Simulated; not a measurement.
# VCuS2 (NaFeO2 type): one cell, many starting occupations, part 2 of 4

DFT+U has many self-consistent solutions. How far apart do the states of VCuS2 (NaFeO2 type) lie when only the starting occupations change? Cell and atoms stay fixed. The start comes from a prototype table, not from a measured structure.

DFT PBE+U (U = 7 eV, J = 0.9 eV on V d), plane waves, PAW. The steps go on from the part before.

### Step 3. Natural orbitals of the symmetric run, filled by rank

input.yaml reads:

```yaml
crystal:
  lattice:
    - [1.79370813, 1.03559787, 6.51184499]
    - [-1.79370813, 1.03559787, 6.51184499]
    - [0.0, -2.07119574, 6.51184499]
  atoms:
    - { symbol: Cu, position: [0.5, 0.5, 0.5] }
    - { symbol: V, position: [0.0, 0.0, 0.0], spin: 2.0 }
    - { symbol: S, position: [0.2667, 0.2667, 0.2667] }
    - { symbol: S, position: [0.7333, 0.7333, 0.7333] }
basis:
  ecutwfc: 420
  ecutrho_ratio: 4
kpoints:
  mp_grid: { grid: [6, 6, 6] }
hamiltonian:
  xc: pbe
  hubbard:
    sites:
      - { site: 1, l: d, u: 7.0, j: 0.9, starting_ns: [{ spin: up, occupation_matrix: s1up }, { spin: down, occupation_matrix: s1down }] }
    occupation_matrices:
      s1up:
        matrix:
          - [0.02, 0.0, 0.0, 0.0, 0.0]
          - [0.0, 0.3374, 0.0, 0.0, 0.44809]
          - [0.0, 0.0, 0.3374, 0.44809, 0.0]
          - [0.0, 0.0, 0.44809, 0.6526, 0.0]
          - [0.0, 0.44809, 0.0, 0.0, 0.6526]
      s1down:
        matrix:
          - [0.02, 0.0, 0.0, 0.0, 0.0]
          - [0.0, 0.02, 0.0, 0.0, 0.0]
          - [0.0, 0.0, 0.02, 0.0, 0.0]
          - [0.0, 0.0, 0.0, 0.02, 0.0]
          - [0.0, 0.0, 0.0, 0.0, 0.02]
    ns_hold: { iters: 10 }
scf:
  occupations: { method: gaussian, width: 0.05 }
  lower_state_search: "off"
  max_iter: 150
output:
  forces: true
  stress: true
  eigenvalues: true
  populations: true
  hubbard: { sites: [{ site: 1, l: d }] }
  write_density: true
  write_potential: true
  elf: true
  volumetric_format: npy
magnetization:
  spin_polarized: true
```

The typed matrices are held for 10 cycles.

Started as:

```
> dft run input.yaml --threads 2 --pin off --max-ram 3072MiB --backend cpu --events-out ev --progress --plain --runs-dir out
```

What it wrote:

```text
Warning: RAYON_NUM_THREADS=2 ignored (pool sized by the plan → 2); use --threads N
basis.fft_grid_basis auto: the FFT boxes are laid along the combinations [[1, -1, 0], [0, 1, 0], [0, -1, 1]] of the cell's own vectors, 3.587, 6.833 and 3.587 Å long. The dense box has 24×48×24 points. Along the cell's own vectors, as sized, it would have 48×48×48, 4.00 times as many. Of the 12 symmetry operations that the crystal satisfies within crystal.symmetry.tolerance (time reversal apart; of a slab, those that keep its plane) the dense box along the cell's own vectors carries 12, and the one as laid loses 8 of those. basis.fft_grid_basis: typed keeps the cell's own vectors: state it where this run's energies or levels are differenced outside the engine with another run's, or held beside a run that keeps those vectors. Those combinations have planes normal to reciprocal vector 3, as the cell's own vectors have. Each planar average written beside output.write_density, output.write_potential has a row for each plane of the box: 24. The volumetric files lie along those combinations, not along the cell's own vectors: a cube or XSF file states them, and fields.json those of NumPy files.
Cu: projections on atomic orbitals take those of the free atom [Ne] 3s2 3p6 3d10 4s1, of charge +0.00 (hamiltonian.pseudopotentials.projection_atoms); the dataset's partial waves leave at most 2.0e-6 of an orbital's norm unspanned inside its sphere
V: projections on atomic orbitals take those of the free atom [Ne] 3s2 3p6 3d3 4s2, of charge +0.00 (hamiltonian.pseudopotentials.projection_atoms); the dataset's partial waves leave at most 5.8e-7 of an orbital's norm unspanned inside its sphere
S: projections on atomic orbitals take those of the free atom [Ne] 3s2 3p4, of charge +0.00 (hamiltonian.pseudopotentials.projection_atoms); the dataset's partial waves leave at most 1.6e-7 of an orbital's norm unspanned inside its sphere
Engine: dft, aarch64-unknown-linux-gnu
Pseudopotentials: kind: paw
Pseudopotential: Cu, paw, valence charge 19, recommended cutoff 420 eV (normal), Cu.paw
Pseudopotential: V, paw, valence charge 13, recommended cutoff 420 eV (normal), V.paw
Pseudopotential: S, paw, valence charge 6, recommended cutoff 420 eV (normal), S.paw
Functional definition: PBE
  parameter kappa = 0.804
  parameter beta = 0.06672455060314922
  exchange = pbe_x(kappa = kappa, mu = beta*pi^2/3)
  correlation = pbe_c(beta = beta)
Crystal: 4 atoms, lattice volume = 72.577 Å³
Basis set: ecut = 420 eV, 1419 PW (Γ), FFT grids on a1−a2, a2, −a2+a3, exchange–correlation on 48×96×48 points (8 copies of the dense FFT grid, shifted against one another)
Bands: 28, of which v1, the nominal top of the filled ones, is band 22 counted from 1 (21 counted from 0)
Symmetry: 12 space group operations
Space group: R-3m (ITA 166), of the structure as read, at distance tolerance 4.2e-5 Å
Magnetic group: BNS 166.97 (UNI 1327), of the structure as read, at distance tolerance 4.2e-5 Å
k-points: 32 of 216
Non-local potential: Cu, projectors of the file, l = 0: 3, l = 1: 2, l = 2: 3, l = 3: 1
Non-local potential: V, projectors of the file, l = 0: 3, l = 1: 2, l = 2: 3, l = 3: 1
Non-local potential: S, projectors of the file, l = 0: 2, l = 1: 2, l = 2: 2
PAW form: soft (Blöchl's): semilocal exchange-correlation on the pseudo side does not see the compensation charge
PAW one-centre angular grid: Cu, 590 points (default); XC on 64 Gauss nodes
PAW one-centre angular grid: V, 590 points (default); XC on 64 Gauss nodes
PAW one-centre angular grid: S, 110 points (default); XC on 64 Gauss nodes
Initial density: superposition of atomic densities (chi_scale 0.1, normalization cell, long waves kept (reshape's long-wave potential 0.10 eV rms))
Starting moments: Σ|m| = 2 μB on 1 of 4 sites
Initial wavefunctions: pseudopotential atomic-orbital guess
Functional: x = pbe(κ = 0.804, μ = 0.2195149727645171), c = pbe(β = 0.06672455060314922)
SCF iter   1: F=—  HF=-11341.481517 eV  |F-HF|=—  |Δ(HF+E_count)|=         —  Δρ=1.92e-1 (↑1.92e-1 ↓1.73e-1)  dr2=1.46e2  dr2_m=3.95e-1  M=2.494 μB ∫|m|=2.644 μB  β_m=1.00  ethr=3.10e-3  ⟨swp⟩=5.3  Hψ=7167  notcnv=0
preconditioner: auto → Kerker (q_TF=auto, 2.510 Å⁻¹)  [metal: Δε(μ)=0.002 eV  Ē_g=6.471 eV  σ=0.050 eV  W_gap=0.02  n_scr=22 (ndim 8)  ℏωp=23.1 eV  f_vac=0.000  D(μ)=17.79/eV (n_scr^D=348)]
spin=Collinear: Kerker preconditioning applied to the charge; magnetization (m = ρ↑ − ρ↓) channel mixes plain (no charge-response kernel on spin).
SCF iter   2: F=—  HF=-11345.513715 eV  |F-HF|=—  |Δ(HF+E_count)|=    4.03e0  Δρ=1.19e-1 (↑1.19e-1 ↓1.01e-1)  dr2=1.91e1  dr2_m=2.55e-1  M=2.000 μB ∫|m|=2.052 μB  β_m=0.30  ethr=3.10e-3  ⟨swp⟩=3.7  Hψ=5233  notcnv=0  defer=44
preconditioner: auto → Resta (q_TF=auto, 2.510 Å⁻¹)  ε∞=6.5  [insulator: Δε(μ)=2.088 eV  Ē_g=9.801 eV  σ=0.050 eV  W_gap=1.00  n_scr=22 (ndim 8)  ℏωp=23.1 eV  f_vac=0.000  D(μ)=0.00/eV (n_scr^D=0)  ε∞_Penn≈6.5]
spin=Collinear: Resta preconditioning applied to the charge; magnetization (m = ρ↑ − ρ↓) channel mixes plain (no charge-response kernel on spin).
SCF iter   3: F=—  HF=-11339.615881 eV  |F-HF|=—  |Δ(HF+E_count)|=    5.90e0  Δρ=6.21e-2 (↑6.21e-2 ↓4.82e-2)  dr2=5.49e0  dr2_m=9.48e-2  M=2.000 μB ∫|m|=2.062 μB  β_m=0.30  ethr=3.10e-3  ⟨swp⟩=3.0  Hψ=4721  notcnv=0  defer=95
SCF iter   4: F=—  HF=-11338.519766 eV  |F-HF|=—  |Δ(HF+E_count)|=    1.10e0  Δρ=1.65e-2 (↑1.65e-2 ↓9.74e-3)  dr2=2.76e-1  dr2_m=2.33e-2  M=2.000 μB ∫|m|=2.082 μB  β_m=1.00  ethr=3.10e-3  ⟨swp⟩=2.8  Hψ=4105  notcnv=0  defer=83
SCF iter   5: F=—  HF=-11338.509642 eV  |F-HF|=—  |Δ(HF+E_count)|=   1.01e-2  Δρ=9.26e-3 (↑9.26e-3 ↓8.56e-3)  dr2=1.43e-1  dr2_m=6.21e-4  M=2.000 μB ∫|m|=2.084 μB  β_m=1.00  ethr=6.27e-4  ⟨swp⟩=2.1  Hψ=3522  notcnv=0  defer=82
SCF iter   6: F=—  HF=-11338.522097 eV  |F-HF|=—  |Δ(HF+E_count)|=   1.25e-2  Δρ=6.08e-3 (↑6.08e-3 ↓5.82e-3)  dr2=4.53e-2  dr2_m=1.40e-4  M=2.000 μB ∫|m|=2.080 μB  β_m=0.30  ethr=3.25e-4  ⟨swp⟩=2.3  Hψ=3385  notcnv=0  defer=82
SCF iter   7: F=—  HF=-11338.505838 eV  |F-HF|=—  |Δ(HF+E_count)|=   1.63e-2  Δρ=2.21e-3 (↑2.21e-3 ↓1.63e-3)  dr2=1.47e-2  dr2_m=1.82e-4  M=2.000 μB ∫|m|=2.073 μB  β_m=0.30  ethr=1.03e-4  ⟨swp⟩=2.0  Hψ=4011  notcnv=0  defer=85
Mixer restart at iter 7: flushing history
spin-set hold released at iteration 7 (site moments contracting): the magnetisation degrees of freedom join the quasi-Newton model from the next iteration; the mixer history was flushed
SCF iter   8: F=—  HF=-11338.508467 eV  |F-HF|=—  |Δ(HF+E_count)|=   2.63e-3  Δρ=1.46e-3 (↑1.44e-3 ↓1.46e-3)  dr2=2.36e-3  dr2_m=5.49e-5  M=2.000 μB ∫|m|=2.073 μB  β_m=0.35  ethr=3.35e-5  ⟨swp⟩=2.2  Hψ=2685  notcnv=0  defer=85
SCF iter   9: F=—  HF=-11338.511929 eV  |F-HF|=—  |Δ(HF+E_count)|=   3.46e-3  Δρ=7.14e-4 (↑6.27e-4 ↓7.14e-4)  dr2=5.90e-4  dr2_m=4.11e-5  M=2.000 μB ∫|m|=2.071 μB  β_m=0.52  ethr=5.37e-6  ⟨swp⟩=2.0  Hψ=2107  notcnv=0  defer=85
[... 8 lines left out ...]
SCF iter  17: F=—  HF=-11339.380163 eV  |F-HF|=—  |Δ(HF+E_count)|=   1.24e-1  Δρ=1.78e-3 (↑1.78e-3 ↓8.14e-4)  dr2=2.10e-3  dr2_m=5.11e-4  M=2.000 μB ∫|m|=2.084 μB  β_m=0.67  ethr=6.95e-8  ⟨swp⟩=3.9  Hψ=4596  notcnv=0  defer=82
SCF iter  18: F=—  HF=-11339.426225 eV  |F-HF|=—  |Δ(HF+E_count)|=   4.61e-2  Δρ=5.96e-4 (↑5.94e-4 ↓5.96e-4)  dr2=1.18e-3  dr2_m=1.01e-4  M=2.000 μB ∫|m|=2.096 μB  β_m=0.83  ethr=6.95e-8  ⟨swp⟩=3.8  Hψ=4887  notcnv=0  defer=81
SCF iter  19: F=—  HF=-11339.426898 eV  |F-HF|=—  |Δ(HF+E_count)|=   6.74e-4  Δρ=3.70e-4 (↑3.70e-4 ↓2.19e-4)  dr2=1.27e-4  dr2_m=2.09e-5  M=2.000 μB ∫|m|=2.101 μB  β_m=0.92  ethr=6.95e-8  ⟨swp⟩=2.8  Hψ=3632  notcnv=0  defer=81
SCF iter  20: F=—  HF=-11339.427032 eV  |F-HF|=—  |Δ(HF+E_count)|=   1.33e-4  Δρ=4.48e-4 (↑4.48e-4 ↓4.37e-4)  dr2=3.09e-4  dr2_m=7.82e-6  M=2.000 μB ∫|m|=2.104 μB  β_m=0.68  ethr=6.95e-8  ⟨swp⟩=2.7  Hψ=3223  notcnv=0  defer=81  recentre
SCF iter  21: F=—  HF=-11339.426953 eV  |F-HF|=—  |Δ(HF+E_count)|=   7.92e-5  Δρ=1.89e-4 (↑1.89e-4 ↓9.60e-5)  dr2=2.76e-5  dr2_m=7.01e-6  M=2.000 μB ∫|m|=2.105 μB  β_m=0.84  ethr=6.95e-8  ⟨swp⟩=2.2  Hψ=3159  notcnv=0  defer=81
SCF iter  22: F=—  HF=-11339.426976 eV  |F-HF|=—  |Δ(HF+E_count)|=   2.32e-5  Δρ=5.87e-5 (↑3.83e-5 ↓5.87e-5)  dr2=4.05e-7  dr2_m=1.49e-6  M=2.000 μB ∫|m|=2.109 μB  β_m=0.92  ethr=6.28e-8  ⟨swp⟩=2.0  Hψ=2817  notcnv=0  defer=81
SCF iter  23: F=—  HF=-11339.426985 eV  |F-HF|=—  |Δ(HF+E_count)|=   8.91e-6  Δρ=5.49e-5 (↑5.49e-5 ↓7.97e-6)  dr2=3.02e-6  dr2_m=4.73e-7  M=2.000 μB ∫|m|=2.112 μB  β_m=0.92  ethr=9.20e-10  ⟨swp⟩=3.2  Hψ=3323  notcnv=0  defer=80
iter 24 met the thresholds in force, and the SCF goes on: an eigenvalue changes by 0.88 meV, over its tolerance of 0.50 meV (output.eigenvalues, Limitations)
SCF iter  24: F=-11339.426986 eV  HF=-11339.426986 eV  |F-HF|=4.17e-9  |Δ(HF+E_count)|=   1.19e-6  Δρ=6.32e-6 (↑6.32e-6 ↓4.26e-6)  dr2=6.49e-8  dr2_m=4.65e-9  M=2.000 μB ∫|m|=2.114 μB  β_m=0.96  ethr=2.27e-10  ⟨swp⟩=11.9  Hψ=12788  notcnv=0
SCF iter  25: F=-11339.426986 eV  HF=-11339.426986 eV  |F-HF|=3.32e-9  |Δ(HF+E_count)|=   3.93e-8  Δρ=2.45e-6 (↑2.45e-6 ↓1.55e-6)  dr2=9.65e-9  dr2_m=4.61e-10  M=2.000 μB ∫|m|=2.114 μB  ethr=1.47e-10  ⟨swp⟩=5.1  Hψ=9427  notcnv=0
SCF 1 converged in 25 iterations: F = -11339.426986 eV  dr2 = 9.65e-9
SCF converged after 25 iterations
an eigenvalue changed by more than its tolerance at an iteration that met the thresholds in force, so the SCF went on 1 time: the last check found none over its tolerance
Magnetization: 2.0000 μB (23.0000 up, 21.0000 down)
Absolute magnetization: 2.1139 μB (∫|ρ↑−ρ↓|, with the PAW one-centre terms)
Spin contamination: 0.0107 ħ² per cell (⟨S²⟩ above its minimum at these occupations)
Per-site moments (μB) at R_I (Å): [(-0.0010787325135693908, 1.174630797467061), (1.7384101740464815, 1.0090934701307772), (-0.017513738472439536, 1.0090934701307772), (-0.01751373847243948, 1.0090934701307772)]
Free energy (F): -11339.426986 eV
Harris-Foulkes:  -11339.426986 eV  (|F-HF|=3.32e-9)
Internal energy: -11339.426986 eV  (E = F + TS)
E sigma→0 (E₀):  -11339.426986 eV
Fermi energy:    9.430224 eV
--- Per-component energies (eV) ---
  E_band       = -709.957659
  E_kinetic    = 846.691052
  E_local      = -6960.849504  (includes V_loc(G=0)·N_el)
  E_nonlocal   = 424.458038
  E_hartree    = 3064.531535
  E_xc         = -409.574644
  E_vxc        = -449.391588  (∫ρ·V_xc dr)
  E_hubbard    = 2.855333  (on-site DFT+U / exact-exchange correction)
  E_vhub       = -4.565770  (the Hubbard potential's part of the band-sum identity)
  E_paw        = -3996.125162  (= ΣΔE_a)
  E_vpaw       = -695.364318  (= ΣTr[D̂ρ^β])
  E_aug_tail   = 0.000541  (compensation charges beyond the density's cutoff)
  E_ewald      = -4311.414177
  E_smearing   = -0.000000  (= −TS)
  E_closure    = -0.000000  (closes the sum)
  Σ components = -11339.426986   (vs F -11339.426986, Δ=0.00e0)
--- DFT+U+J on-site energies (Liechtenstein; fll double counting; per corrected site; eV) ---
  site 1 (l=d): U=7.0000  J=0.9000  Tr N=3.3693  E_int=28.852972  E_dc=25.997638  E_U=2.855333
--- Specified on-site occupations, and those of the state reported ---
  electrons in the specified blocks: 2.1000 specified, 3.3693 found
  site 1 (l=d) ↑: largest change of an orbital's occupation 0.3836; electrons 2.0000 specified, 2.6874 found; spectral distance 0.4271
  site 1 (l=d) ↓: largest change of an orbital's occupation 0.2538; electrons 0.1000 specified, 0.6820 found; spectral distance 0.3619
--- Forces (eV/Å), atoms counted from 1 ---
  atom   1  Cu    -0.00000000    -0.00000000    -0.00000000
  atom   2  V     -0.00000000     0.00000000     0.00000000
  atom   3  S     -0.00000000    -0.00000000    -1.65500965
  atom   4  S      0.00000000     0.00000000     1.65500965
  max |Σ_I F_I| component: 4.44e-16 eV/Å
--- Stress (GPa, compression-positive) ---
        2.394870       0.000000      -0.000000
        0.000000       2.394870       0.000000
       -0.000000      -0.000000      -3.273092
  P = ⅓ Tr σ = 0.5055 GPa (5.055 kbar)
--- Band table (eV; the first three rows and the last of 64) ---
  k-point 0 ↑: bands = ["-101.7987", "-59.2321", "-59.2291", "-59.2291", "-57.1515", "-31.1005", "-30.8807", "-30.8807", "-4.9545", "-3.4325", "3.1795", "3.8086", "3.8086", "5.9043", "5.9043", "7.5127", "7.6696", "7.8537", "7.8537", "7.9440", "7.9440", "8.1933", "8.1933", "10.0674", "11.3609", "12.1740", "12.1740", "13.5946"]
  k-point 1 ↑: bands = ["-101.7987", "-59.2320", "-59.2293", "-59.2292", "-57.1510", "-31.0990", "-30.8900", "-30.8829", "-4.6783", "-3.3560", "3.4108", "3.6180", "3.8271", "5.3695", "5.8963", "6.8078", "7.2936", "7.6884", "7.7390", "7.9158", "7.9389", "8.3588", "8.6046", "10.1927", "11.1388", "11.8510", "12.2425", "14.6024"]
  k-point 2 ↑: bands = ["-101.7987", "-59.2320", "-59.2297", "-59.2293", "-57.1497", "-31.0960", "-30.9088", "-30.8875", "-3.9924", "-3.2176", "2.5498", "3.8088", "4.5379", "4.5867", "5.8103", "6.0781", "6.6664", "7.3199", "7.7130", "8.0452", "8.0729", "8.3483", "8.4981", "10.4278", "10.9838", "11.5007", "13.0797", "14.0732"]
  k-point 31 ↓: bands = ["-101.8084", "-59.2472", "-59.2351", "-59.2351", "-55.2950", "-29.5794", "-28.8876", "-28.8876", "-4.7795", "-3.6478", "4.5916", "5.1679", "6.1684", "6.1684", "7.2993", "7.2993", "7.7863", "7.8925", "7.8925", "8.7892", "8.7892", "11.4281", "11.8653", "11.8653", "12.5210", "13.3920", "13.3920", "14.3463"]
Occupation matrices written to <dir>
--- Löwdin populations: 4 sites ---
  site symbol       q [e]    m [muB]
     0     Cu     18.4431     0.0076
     1      V     11.9111     2.0335
     2      S      6.7167    -0.0297
     3      S      6.7167    -0.0297
  spilling = 0.004825 (of n_electrons = 44.000000)
--- Occupation matrices: 1 shell (run DFT+U table (all-electron-ortho-atomic); ε = 1.52e-3) ---
  V1 d_3D: site group D3d (-3m)
  V1 d_3D up     Tr n = 2.6874  λ = 0.065 0.320 0.320 0.992 0.992  [z2 1.00 (T2g 1.00) A1g(1.00) | 2× x2-y2 0.28 (Eg 0.95) Eg(1.00) | 2× xz 0.28 (T2g 0.95) Eg(1.00)]
  V1 d_3D dn     Tr n = 0.6820  λ = 0.038 0.038 0.058 0.274 0.274  [2× x2-y2 0.32 (T2g 1.00) Eg(1.00) | z2 1.00 (T2g 1.00) A1g(1.00) | 2× xz 0.32 (Eg 1.00) Eg(1.00)]
  specified occupation → V1 d_3D up: matrix, ‖Δ‖_F = 0.5515, Tr Δ = -0.6874, displaced = 0.4687, d_λ = 0.4271; orbital distance = 0.4368
  specified occupation → V1 d_3D dn: matrix, ‖Δ‖_F = 0.3619, Tr Δ = -0.5820, displaced = 0.2910, d_λ = 0.3619; orbital distance = 0.0000
  Tr n, λ and their labels are of the run-group-symmetrised matrices; stabiliser: 12 of 24 elements of G0×{1,Θ} (closed), max defect 2.0e-15 at τ = 3.2e-4
```

Run time: 28 s. Hardware: 2 threads of Arm Neoverse N1, shared host; peak memory 0.48 GiB.

It ends with a gap on the mesh of 1.28 eV, pressure 0.5 GPa, moments in spheres V 1.74 μB, largest force component 1.66 eV/Å, 12 symmetry operations imposed.

How the shells are filled (orbitals counted by the eigenvalues of the occupation matrices):

```
        shell  channel  electrons  over 0.8  0.2 to 0.8  under 0.2
V 3d (atom 2)       up       2.69         2           2          1
V 3d (atom 2)     down       0.68         0           2          3
```

Axes a, b and c in the maps are those of this run's conventional cell (a, b, c = 3.587, 3.587, 19.536 Å).

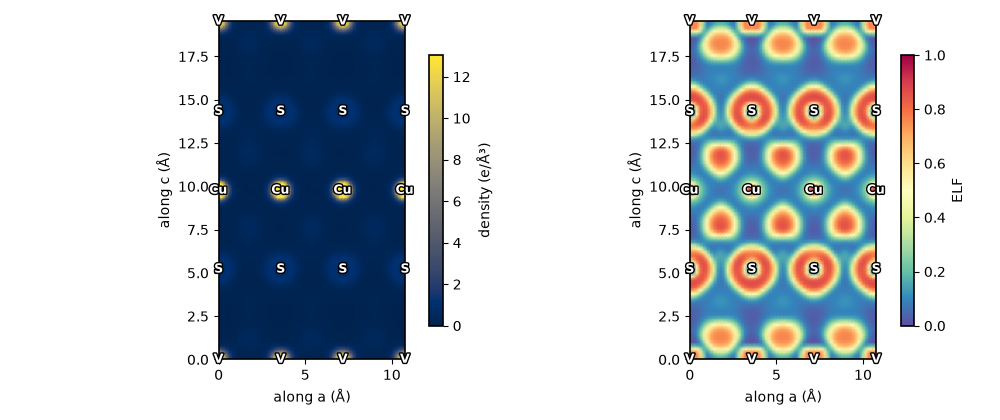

Density (left) and ELF (right) in a lattice plane of the grid's cell (edges 3.59 and 19.54 Å, at 0.000 of the third edge), which holds Cu and V and S. Only atoms in the plane are labelled; the density scale stops at 13.04 e/Å³. Both are smooth fields of the valence electrons: close to the nuclei they are not physical.

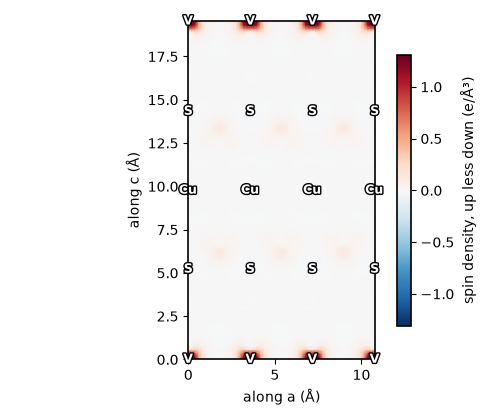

Spin density in a lattice plane of the grid's cell (edges 3.59 and 19.54 Å, at 0.000 of the third edge), which holds Cu and V and S.

Outside the cores ELF peaks at 0.89 on the S–V line, 0.9 Å from S; 0.89 in the shell around S, 0.8 Å from S; 0.87 beside S, off the lines to its neighbours, 0.9 Å from S.

(Continued in part 3 of 4.)
